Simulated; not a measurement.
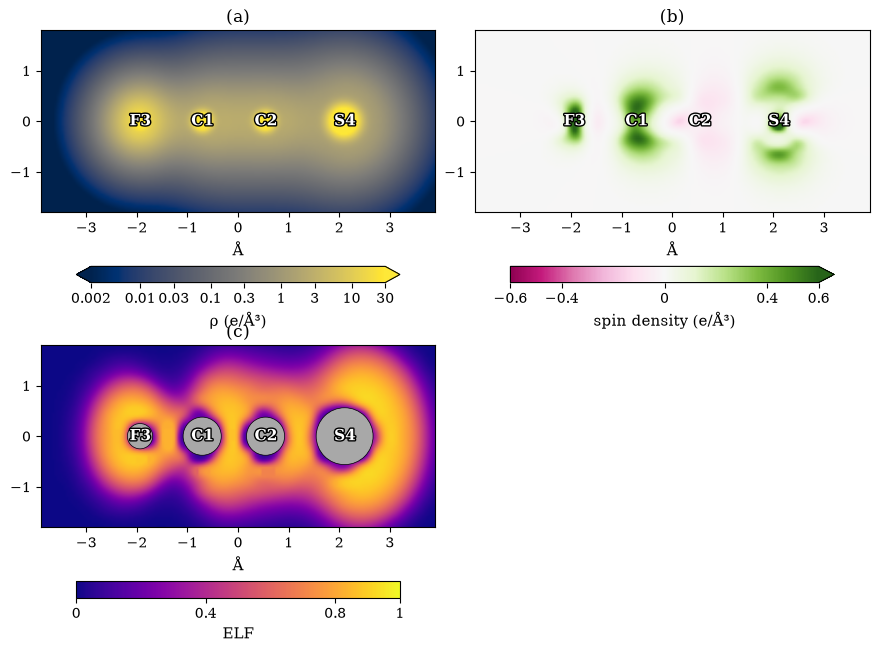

Figure. C2FS (SMILES F[C+]=C=S) (charge +1, triplet). (a) total electron density; (b) spin density; (c) ELF on a plane that holds the molecular axis. Grey discs cover the atomic cores in the ELF map.

Geometry: r2SCAN-D4/def2-TZVP.

Theory: isolated molecule in a Gaussian basis; Kohn-Sham density functional theory, functional PBE0.

Input

```
crystal:
  periodic: [false, false, false]
  atoms:
    - {symbol: C, position_ang: [0.000000, 0.000000, -0.709520]}
    - {symbol: C, position_ang: [0.000000, 0.000000, 0.542397]}
    - {symbol: F, position_ang: [0.000000, 0.000000, -1.937721]}
    - {symbol: S, position_ang: [0.000000, 0.000000, 2.104844]}
basis:
  gaussian:
    orbitals: def2-TZVPD
magnetization:
  spin_polarized: true
  initial_magnetization: 2
hamiltonian:
  xc: {name: PBE0}
total_charge: 1
output: {forces: true, orbitals: {seedname: orbitals}}
```

Run with:

```sh
dft run input.yaml --threads 2 --pin off --max-ram 4350MiB --events-out events.jsonl --progress --plain --runs-dir runs
```

Question: Describe what can be read from this map.

Answer:
- Atoms in the plane: C, F and S.
- C–F (1.23 Å): ρ is about 3.1 e/Å³ halfway; the ELF peaks at about 0.85 between the atoms (a shared but strongly polarised pair).
- C–C (1.25 Å): the density is about 2.6 e/Å³ at the midpoint; the ELF peaks at about 0.85 between the atoms: a short, multiple covalent bond.
- C–S (1.56 Å): ρ at the midpoint is about 1.8 e/Å³; the ELF peaks at about 0.90 between the atoms, as expected for a covalent bond.
- The ELF also peaks beside S4 and F3, away from the bonds: non-bonding electrons, paired or unpaired.
- The unpaired spin (2 electrons) lies mostly on S4 (about 1.1), C1 (about 0.7), F3 (about 0.2) and C2 (about 0.1), in electrons by Hirshfeld's partition.

Run time: the run behind this (4 atoms in its input) took 2.4 s (wall time) on 2 threads of Intel Xeon 6975P-C (Granite Rapids). The host was shared, and the program was a development build.
